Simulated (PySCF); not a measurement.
# CH5ClNSi (SMILES C[N][SiH2]Cl): levels of theory compared

Aim: a comparison of 5 runs (UHF/3-21G, UHF/def2-SVP, UB3LYP/6-31G*, UPBE0/def2-SVPD, UMP2/def2-SVP) of CH5ClNSi. Input form: a Python script.

The results are computed with PySCF 2.14.0.

### Step 1. Starting point

The species is CH5ClNSi (9 atoms), meant as a doublet with charge 0. As SMILES, `C[N][SiH2]Cl`. Geometry: relaxed at PBE0-D4/def2-TZVP. This is one conformer, not always the lowest.

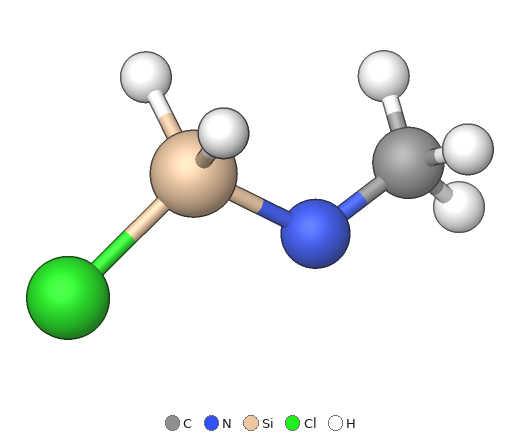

Viewed from a chosen angle; carbon grey, nitrogen blue, silicon light orange, chlorine green, hydrogen white.

### Step 2. Energy and gradient at UHF/3-21G (run 1)

Input file calc.py:

```python
# C[N][SiH2]Cl
from pyscf import gto

system = gto.M(
    atom='''
C      0.493800     1.341500     0.140500
N      0.628800    -0.021000     0.521800
Si    -0.415600    -1.237400    -0.129200
Cl     0.319500    -3.082500     0.354500
H      0.134300     1.514200    -0.884300
H     -0.244700     1.810000     0.812700
H      1.430900     1.885400     0.295300
H     -1.762400    -1.101400     0.482200
H     -0.495900    -1.155200    -1.610700
''',
    charge=0,
    verbose=4,
    basis='3-21g',
    spin=1,
    max_memory=1860,
)

mf = system.UHF()
mf.conv_tol = 1e-10
mf.kernel()
if not mf.converged:
    mf = mf.newton().run(mf.mo_coeff, mf.mo_occ)

etot = mf.e_tot
print('E = %.10f Eh' % etot)
grad = mf.nuc_grad_method().kernel()
mf.analyze()
```

On the command line:

```console
$ OMP_NUM_THREADS=1 python calc.py
```

Standard output:

```text
PySCF version 2.14.0

[... 113 lines left out ...]
converged SCF energy = -839.389288494532  <S^2> = 0.75972585  2S+1 = 2.0097023
[... 14 lines left out ...]
Nuclear Repulsion Energy =             205.339411894678420
[... 1 line left out ...]
Two-electron Energy =                  522.890001426790150
[... 1 line left out ...]
DFT Exchange-Correlation Energy =      -61.459954898438582
[... 4 lines left out ...]
MO #2   energy= -68.3737578028111  | -68.3746294507453  occ= 1 | 1
[... 2 lines left out ...]
MO #54  energy= 2.6687704674468    | 2.71357920378742   occ= 0 | 0
[... 82 lines left out ...]
Dipole moment(X, Y, Z, Debye): -1.93860,  3.65211, -1.58880
```

Run time: 1.8 s. Hardware: 1 thread of Intel Xeon Platinum 8488C (Sapphire Rapids), shared host; peak memory 0.13 GiB.

### Step 3. Energy and gradient at UHF/def2-SVP (run 2)

Input file job.py:

```python
import pyscf.grad
from pyscf import gto, scf

mol = gto.M(
    atom='''
C    0.493800   1.341500   0.140500
N    0.628800  -0.021000   0.521800
Si  -0.415600  -1.237400  -0.129200
Cl   0.319500  -3.082500   0.354500
H    0.134300   1.514200  -0.884300
H   -0.244700   1.810000   0.812700
H    1.430900   1.885400   0.295300
H   -1.762400  -1.101400   0.482200
H   -0.495900  -1.155200  -1.610700
''',
    basis='def2-svp',
    verbose=4,
    max_memory=1860,
    spin=1,
)

mf = scf.UHF(mol)
mf.conv_tol = 1e-10
mf.kernel()
if not mf.converged:
    mf = mf.newton().run(mf.mo_coeff, mf.mo_occ)

energy = mf.e_tot
print(f'total energy: {energy:.8f} hartree')
grad = mf.Gradients().kernel()
mf.analyze()
```

On the command line:

```console
$ OMP_NUM_THREADS=1 python job.py
```

Standard output:

```text
PySCF version 2.14.0

[... 114 lines left out ...]
total energy: -843.36946876 hartree
[... 13 lines left out ...]
Nuclear Repulsion Energy =             205.339411894678420
[... 1 line left out ...]
Two-electron Energy =                  524.025923051299628
[... 1 line left out ...]
DFT Exchange-Correlation Energy =      -61.586839574802639
[... 4 lines left out ...]
MO #2   energy= -68.8115409838622  | -68.8122082796045  occ= 1 | 1
[... 2 lines left out ...]
MO #89  energy= 3.3458879778574    | 3.36275826495055   occ= 0 | 0
[... 117 lines left out ...]
Dipole moment(X, Y, Z, Debye): -1.22289,  2.41021, -1.07719
```

Wall time 6.3 s (1 thread of Intel Xeon Platinum 8488C (Sapphire Rapids), shared host); peak memory 0.18 GiB.

### Step 4. Energy and forces at UB3LYP/6-31G(d) (spherical functions) (run 3)

Input file run.py:

```python
# C[N][SiH2]Cl
import pyscf.grad
from pyscf import gto, dft

mol = gto.M(
    atom='''
C      0.933147     2.535068     0.265507
N      1.188260    -0.039684     0.986059
Si    -0.785370    -2.338347    -0.244153
Cl     0.603767    -5.825081     0.669908
H      0.253790     2.861423    -1.671085
H     -0.462416     3.420404     1.535780
H      2.704009     3.562890     0.558036
H     -3.330453    -2.081344     0.911226
H     -0.937115    -2.183012    -3.043782
''',
    spin=1,
    max_memory=1860,
    unit='bohr',
    basis='6-31g*',
    charge=0,
    verbose=4,
)

mf = dft.UKS(mol, xc='b3lyp')
mf.conv_tol = 1e-10
mf.grids.level = 5
mf.kernel()
if not mf.converged:
    mf = mf.newton().run(mf.mo_coeff, mf.mo_occ)

etot = mf.e_tot
print('Final energy', etot)
grad = mf.Gradients().kernel()
dip = mf.dip_moment()
pop, q = mf.mulliken_pop()
```

On the command line:

```console
$ OMP_NUM_THREADS=1 python run.py
```

Standard output:

```text
PySCF version 2.14.0

[... 58 lines left out ...]
WARN: HOMO -0.252355256068467 >= LUMO -0.252355256068468
[... 54 lines left out ...]
converged SCF energy = -845.543724923734  <S^2> = 0.753567  2S+1 = 2.0035638
Final energy -845.5437249237335
[... 1 line left out ...]
******** <class 'pyscf.grad.uks.Gradients'> for <class 'pyscf.dft.uks.UKS'> ********
unit = Eh/Bohr
grid_response = False
--------------- UKS gradients ---------------
         x                y                z
0 C     0.0003010994    -0.0048839538     0.0015545074
1 N    -0.0038593774     0.0032337862    -0.0046086311
2 Si     0.0055454894    -0.0032918632     0.0036619523
[... 5 lines of this table left out ...]
8 H     0.0004814432     0.0001828210     0.0006874362
----------------------------------------------
Dipole moment(X, Y, Z, Debye): -1.24326,  2.66632, -1.01163
 ** Mulliken pop       alpha | beta **
pop of  0 C 1s        0.99820 | 0.99823
pop of  0 C 2s        0.33629 | 0.34055
pop of  0 C 3s        0.28590 | 0.29651
[... 71 lines of this table left out ...]
In total            25.00000 | 24.00000
 ** Mulliken atomic charges   ( Nelec_alpha | Nelec_beta ) **
charge of  0C =     -0.33963  (     3.13953      3.20010 )
charge of  1N =     -0.36652  (     4.13419      3.23233 )
charge of  2Si =      0.56162  (     6.70256      6.73581 )
[... 5 lines of this table left out ...]
charge of  8H =     -0.06815  (     0.54818      0.51996 )
```

Wall time 34 s (1 thread of Intel Xeon Platinum 8488C (Sapphire Rapids), shared host); peak memory 0.75 GiB.

Run 4 isn't shown in full; the table further down has it.

### Step 5. Energy and forces at UMP2/def2-SVP (run 5)

Input file run.py:

```python
from pyscf import gto, mp

mol = gto.M(
    atom='''
C        0.493800       1.341500       0.140500
N        0.628800      -0.021000       0.521800
Si      -0.415600      -1.237400      -0.129200
Cl       0.319500      -3.082500       0.354500
H        0.134300       1.514200      -0.884300
H       -0.244700       1.810000       0.812700
H        1.430900       1.885400       0.295300
H       -1.762400      -1.101400       0.482200
H       -0.495900      -1.155200      -1.610700
''',
    basis='def2-svp',
    verbose=4,
    spin=1,
    max_memory=1860,
)

calc0 = mol.UHF()
calc0.conv_tol = 1e-10
calc0.kernel()
if not calc0.converged:
    calc0 = calc0.newton().run(calc0.mo_coeff, calc0.mo_occ)

pt = mp.MP2(calc0, frozen=12).run()
e_final = pt.e_tot
print('Final energy', e_final)
grad = pt.nuc_grad_method().kernel()
calc0.analyze()
```

On the command line:

```console
$ OMP_NUM_THREADS=1 python run.py
```

Standard output:

```text
PySCF version 2.14.0

[... 122 lines left out ...]
Final energy -843.8715427466021
[... 10 lines left out ...]
Nuclear Repulsion Energy =             205.339411894678420
[... 1 line left out ...]
Two-electron Energy =                  524.025923051299628
[... 1 line left out ...]
DFT Exchange-Correlation Energy =      -61.586839574802639
[... 4 lines left out ...]
MO #2   energy= -68.8115409838622  | -68.8122082796045  occ= 1 | 1
[... 2 lines left out ...]
MO #89  energy= 3.3458879778574    | 3.36275826495055   occ= 0 | 0
[... 117 lines left out ...]
Dipole moment(X, Y, Z, Debye): -1.22289,  2.41021, -1.07719
```

It took 14 s on 1 thread of Intel Xeon Platinum 8488C (Sapphire Rapids), shared host; peak memory 0.6 GiB.

### Step 6. Overview of the runs

| run | level | integration grid | frozen core orbitals | energy (Eh) | dipole moment (D) of the reference | HOMO energy (eV) | LUMO energy (eV) | wall time |
| --- | --- | --- | --- | --- | --- | --- | --- | --- |
| 1 | UHF/3-21G | – | – | -839.389288 | 4.43 | -10.55 | 2.12 | 1.8 s |
| 2 | UHF/def2-SVP | – | – | -843.369469 | 2.91 | -10.85 | 2.07 | 6.3 s |
| 3 | UB3LYP/6-31G* (spherical functions) | 5 | – | -845.543725 | 3.11 | -7.01 | -3.44 | 34 s |
| 4 | UPBE0/def2-SVPD | 5 | – | -844.872104 | 2.80 | -7.49 | -3.34 | 68 s |
| 5 | UMP2/def2-SVP | – | 12 | -843.871543 | 2.91 | -10.85 | 2.07 | 14 s |

### Step 7. Results

| quantity | value |
| --- | --- |
| run 5: total energy | -843.87154 Eh |
| run 5: dipole moment (Hartree–Fock density) | 2.91 D |
| run 5: HOMO energy (Hartree–Fock orbitals) (highest over α and β) | -10.85 eV |
| run 5: LUMO energy (Hartree–Fock orbitals) (lowest over α and β) | 2.07 eV |
| run 5: correlation energy (12 core orbitals frozen) | -502.1 mEh |
| run 5: ⟨S²⟩ of the reference determinant | 0.760 |
| run 5: largest force on an atom | 0.594 eV/Å |

In words: Over runs 1, 2, 3, 4 the dipole moment (its size) runs from 2.80 D (UPBE0/def2-SVPD) to 4.43 D (UHF/3-21G). The two ends differ in method and basis. Totals of different functionals can't be ranked against each other. All runs together took 2.1 min, the longest 68 s.
